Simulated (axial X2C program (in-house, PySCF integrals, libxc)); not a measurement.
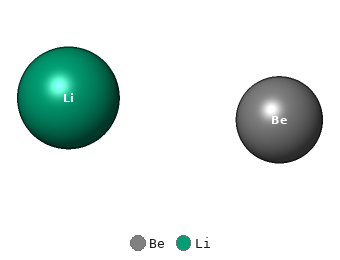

Fig. 1: The molecule at the reference distance of 2.601 Å.

## Relativistic diatomic calculation, with input and output: BeLi⁺

BeLi⁺, single determinant with M_S = 0 and |Λ| = 0. Computed at this level: B3LYP, spin-free X2C-1e, Be dyall-cv3z, Li dyall-cv3z (cores contracted) (axial X2C program (in-house, PySCF integrals, libxc)).

**Results in brief**

- outcome: converged
- bond length rₑ: 2.587 Å
- ωₑ: 329.7 cm⁻¹
- energy at the minimum: −21.98893 hartree
- depth below the fragments: 0.71 eV
- hardware: 1 thread of Arm Neoverse V2, 24 GiB of memory available, shared host
- wall time: 0.69 s
- peak memory: 0.23 GiB

**Input file**
```
{"zs": [4, 3], "q": 1, "bas": ["dyall-cv3z", "dyall-cv3z"], "levels": ["PBE0", "HF", "B3LYP"], "cc": true, "r0": 2.35, "thr": -2.0, "nmax": 90, "npts": 10, "nst": 2, "ntry": 6}
```

The line is the task of a batch: nuclear charges, charge, bases, the levels to run, a first guess of the distance and further settings. This report covers B3LYP without spin-orbit coupling. The log is that of the reference distance 2.601 Å.

The run was one of a batch that the task file lists, launched with:
```bash
python <driver script> task.json out
```

**The program's output**
```
spin-free X2C-1e  B3LYP
basis functions 95  fitting functions 435  grid points 4365
iter        total energy     max residual
   1        -21.988602882     2.45e-02
   2        -21.988918748     5.92e-04
   3        -21.988921136     1.72e-04
   4        -21.988921298     3.58e-05
   5        -21.988921314     1.32e-05
   6        -21.988921314     1.11e-06
converged
one-electron -32.20821910  Coulomb 12.25446762  exact exchange -0.86397977  xc functional -3.61260741  nuclear repulsion 2.44141735
```

**The points of the curve**

```
R (Å)  E (hartree)  dipole (D; origin at the first atom, positive when the second is positive)  highest filled (eV)  lowest empty (eV)
2.263   −21.984542                                                                        7.03               −12.45              −7.51
2.367   −21.987129                                                                        7.49               −12.30              −7.46
2.445   −21.988239                                                                        7.85               −12.19              −7.43
2.523   −21.988798                                                                        8.23               −12.08              −7.39
2.601   −21.988921                                                                        8.61               −11.97              −7.35
2.692   −21.988643                                                                        9.07               −11.84              −7.30
2.783   −21.988023                                                                        9.54               −11.72              −7.25
2.900   −21.986878                                                                       10.16               −11.56              −7.19
3.043   −21.985146                                                                       10.93               −11.37              −7.13
3.251   −21.982341                                                                       12.09               −11.10              −7.04
```

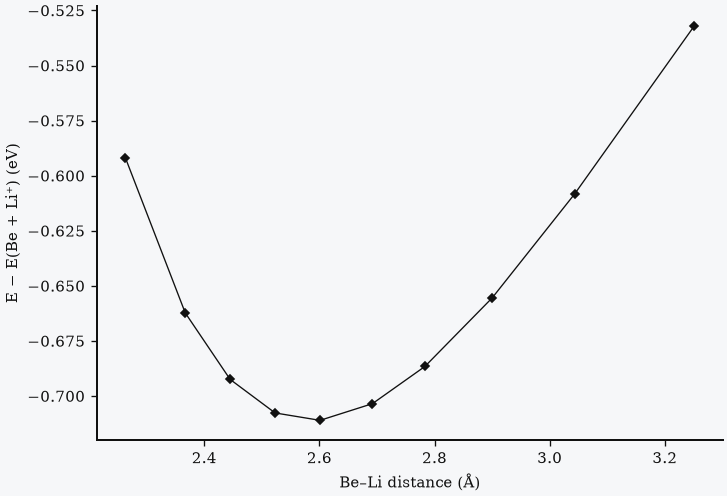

Fig. 2: Energy at 10 bond lengths, for one set of occupations held fixed; the line joins the points. A polynomial of degree 6 through 9 points gives rₑ = 2.587 Å, ωₑ = 329.7 cm⁻¹, ωₑxₑ = 4.8 cm⁻¹ and Bₑ = 0.6383 cm⁻¹. The minimum lies 0.71 eV below Be + Li⁺, each computed as one determinant at the same level.

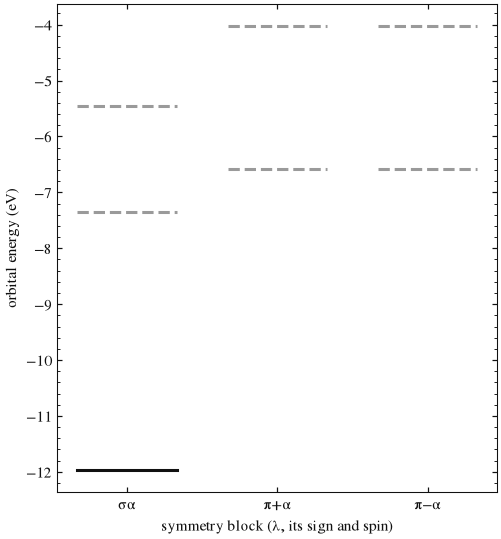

Fig. 3: Orbital energies near the frontier at 2.60 Å, filled (solid) and empty (dashed); a label such as π−α means λ = −1 and α spin, and the β levels equal the α ones. The highest filled orbital (σα; 66 % Be s, 16 % Li p) lies at −11.97 eV, the lowest empty one (σα; 72 % Be p, 16 % Li s) at −7.35 eV.
